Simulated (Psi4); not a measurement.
**C2H3O (acetyl radical): UHF/def2-TZVP**

Aim: the vertical ionisation energy of C2H3O (acetyl radical) at UHF/def2-TZVP, from 2 runs. 

The calculation is run with Psi4 1.11.

2 further runs of the same task are left out: 2 set aside as unsound or not needed.

### 1 The molecule

The species is C2H3O (6 atoms), meant as a doublet with charge 0. As SMILES, `C[C]=O`. Geometry: relaxed at PBE0-D4/def2-TZVP.

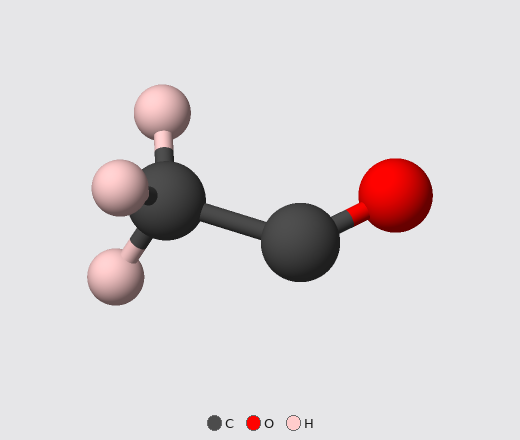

Viewed from a chosen angle; carbon dark grey, oxygen red, hydrogen pink.

### 2 Energy and gradient at UHF/def2-TZVP

Input file input.dat:

```
memory 1600 MB

molecule m {
  0 2
  C     -0.150600     0.360900    -0.246200
  C     -0.095300    -0.937800     0.496900
  O      0.811800    -1.439800     1.050900
  H     -0.929700     0.983800     0.196900
  H      0.814100     0.875700    -0.222400
  H     -0.450200     0.157100    -1.276100
  units angstrom
  symmetry c1
  no_reorient
  no_com
}

set {
  reference uhf
  puream true
  e_convergence 1e-09
  d_convergence 1e-08
  scf_type pk
  maxiter 100
}

energy_value, wavefunction = gradient('scf/def2-TZVP', return_wfn=True)
oeprop(wavefunction, 'DIPOLE', 'QUADRUPOLE', 'LOWDIN_CHARGES', title='SCF')
```

On the command line:

```bash
$ psi4 input.dat output.dat -n 1
```

output.dat (excerpt; [...] marks lines left out):

```text
[...]
  Running in c1 symmetry.
[...]
  Nuclear repulsion =   63.255822701475459
[...]
  Multiplicity = 2
[...]
  Nalpha       = 12
  Nbeta        = 11
[...]
    Number of basis functions: 111
[...]
   @UHF iter   1:  -152.26231705246252   -7.94163e-01   3.96346e-03 ADIIS/DIIS
[...]
   @UHF iter  17:  -152.36176965596974   -1.26192e-11   8.76500e-09 DIIS
[...]
   @S^2 Observed:                7.630720157E-01
[...]
    Orbital Energies [Eh]
    ---------------------
    Alpha Occupied:
       1A    -20.593158     2A    -11.338782     3A    -11.262269
       4A     -1.443055     5A     -1.040101     6A     -0.775224
       7A     -0.678186     8A     -0.654632     9A     -0.623060
      10A     -0.567830    11A     -0.534988    12A     -0.362746
    Alpha Virtual:
      13A      0.139119    14A      0.139737    15A      0.203128
      16A      0.206225    17A      0.236310    18A      0.262539
      19A      0.315210    20A      0.318276    21A      0.353845
      22A      0.374558    23A      0.408635    24A      0.511114
      25A      0.557084    26A      0.570966    27A      0.587861
[...]
  @UHF Final Energy:  -152.36176965596974
   => Energetics <=
    Nuclear Repulsion Energy =             63.2558227014754593
    One-Electron Energy =                -332.1574605115022791
    Two-Electron Energy =                 116.5398681540571175
    Total Energy =                       -152.3617696559697379
  UHF NO Occupations:
  HONO-2 :   10  A 1.9983300
  HONO-1 :   11  A 1.9965730
[...]
  -Total Gradient:
     Atom            X                  Y                   Z
    ------   -----------------  -----------------  -----------------
       1        0.003510233098    -0.008828888318     0.006170730819
       2       -0.034010998040     0.018219215533    -0.020440497215
       3        0.031373900491    -0.015306264545     0.017979638920
       4       -0.004836530200     0.002905321649     0.001966967740
       5        0.006384754699     0.004216957297    -0.000330182641
       6       -0.002421360049    -0.001206341617    -0.005346657623
[...]
 Multipole Moments:
 ------------------------------------------------------------------------------------
     Multipole            Electronic (a.u.)      Nuclear  (a.u.)        Total (a.u.)
 ------------------------------------------------------------------------------------
 L = 1.  Multiply by 2.5417464519 to convert [e a0] to [Debye]
 Dipole X            :         -8.8887851            8.4153284           -0.4734567
 Dipole Y            :         25.3631943          -24.4968977            0.8662966
 Dipole Z            :        -16.8986082           16.2701640           -0.6284442
 Magnitude           :                                                    1.1702877
 L = 2.  Multiply by 1.3450342976 to convert [e a0^2] to [Debye ang]
 Quadrupole XX       :        -39.9732971           25.6849179          -14.2883791
 Quadrupole XY       :         34.6716197          -33.6143269            1.0572928
[...]
```

Wall time 20 s (1 thread of Intel Xeon Platinum 8259CL at 2.50GHz (Skylake/Cascade Lake), shared host); peak memory 0.48 GiB.

### 3 The singlet cation at the same level

Input file input.dat:

```
memory 1600 MB

molecule molecule1 {
  1 1
  C     -0.150600     0.360900    -0.246200
  C     -0.095300    -0.937800     0.496900
  O      0.811800    -1.439800     1.050900
  H     -0.929700     0.983800     0.196900
  H      0.814100     0.875700    -0.222400
  H     -0.450200     0.157100    -1.276100
  units angstrom
  symmetry c1
  no_reorient
  no_com
}

set globals {
  basis def2-TZVP
  puream true
  e_convergence 1e-09
  d_convergence 1e-08
  scf_type pk
}

E, wfn = gradient('hf', return_wfn=True)
oeprop(wfn, 'QUADRUPOLE', 'LOWDIN_CHARGES', 'MAYER_INDICES', title='HF')
print_variables()
```

On the command line:

```bash
$ psi4 input.dat output.dat -n 1
```

output.dat (excerpt; [...] marks lines left out):

```text
[...]
  Running in c1 symmetry.
[...]
  Nuclear repulsion =   63.255822701475459
[...]
  Multiplicity = 1
[...]
  Nalpha       = 11
  Nbeta        = 11
[...]
    Number of basis functions: 111
[...]
   @RHF iter   1:  -151.91642581303839   -4.48272e-01   4.40720e-03 ADIIS/DIIS
[...]
   @RHF iter  13:  -152.05309978921213   -1.77351e-11   8.32117e-09 DIIS
[...]
  @RHF Final Energy:  -152.05309978921213
   => Energetics <=
    Nuclear Repulsion Energy =             63.2558227014754593
    One-Electron Energy =                -324.8581010807200755
    Two-Electron Energy =                 109.5491785900325112
    Total Energy =                       -152.0530997892121263
[...]
  -Total Gradient:
     Atom            X                  Y                   Z
    ------   -----------------  -----------------  -----------------
       1        0.055348197532    -0.024824743825     0.030916155527
       2       -0.232942861224     0.044959160972    -0.095585448278
       3        0.181218899759    -0.044132921551     0.079369684508
       4       -0.003247123232     0.004147626454     0.001057276096
       5        0.000765996627     0.018961312655    -0.010504559072
       6       -0.001143109462     0.000889565294    -0.005253108780
[...]
 Multipole Moments:
 ------------------------------------------------------------------------------------
     Multipole            Electronic (a.u.)      Nuclear  (a.u.)        Total (a.u.)
 ------------------------------------------------------------------------------------
 L = 1.  Multiply by 2.5417464519 to convert [e a0] to [Debye]
 Dipole X            :         -8.7847313            8.4153284           -0.3694029
 Dipole Y            :         24.0353633          -24.4968977           -0.4615344
 Dipole Z            :        -16.1235779           16.2701640            0.1465861
 Magnitude           :                                                    0.6090649
 L = 2.  Multiply by 1.3450342976 to convert [e a0^2] to [Debye ang]
 Quadrupole XX       :        -36.0819725           25.6849179          -10.3970546
 Quadrupole XY       :         34.2275476          -33.6143269            0.6132207
[...]
```

Wall time 17 s (1 thread of Intel Xeon Platinum 8259CL at 2.50GHz (Skylake/Cascade Lake), shared host); peak memory 0.48 GiB.

### 4 Summary of results

Level: UHF/def2-TZVP.

```
                                          quantity          value
                       doublet C2H3O: total energy  -152.36177 Eh
                      doublet C2H3O: dipole moment         2.97 D
 doublet C2H3O: HOMO energy (highest over α and β)       -9.87 eV
  doublet C2H3O: LUMO energy (lowest over α and β)        2.58 eV
                               doublet C2H3O: ⟨S²⟩          0.763
           doublet C2H3O: largest force on an atom     2.245 eV/Å
                      singlet cation: total energy  -152.05310 Eh
                       singlet cation: HOMO energy      -22.44 eV
                       singlet cation: LUMO energy       -6.97 eV
                     singlet cation: HOMO–LUMO gap       15.47 eV
          singlet cation: largest force on an atom    13.152 eV/Å
vertical ionisation energy (to the singlet cation)       8.399 eV
```

What this shows: The vertical ionisation energy comes to 8.40 eV (810 kJ/mol). The largest force (doublet C2H3O) is 2.25 eV/Å: the shape isn't a stationary point for this species at this level. Only the singlet of the ionised species was computed; a triplet could lie lower.
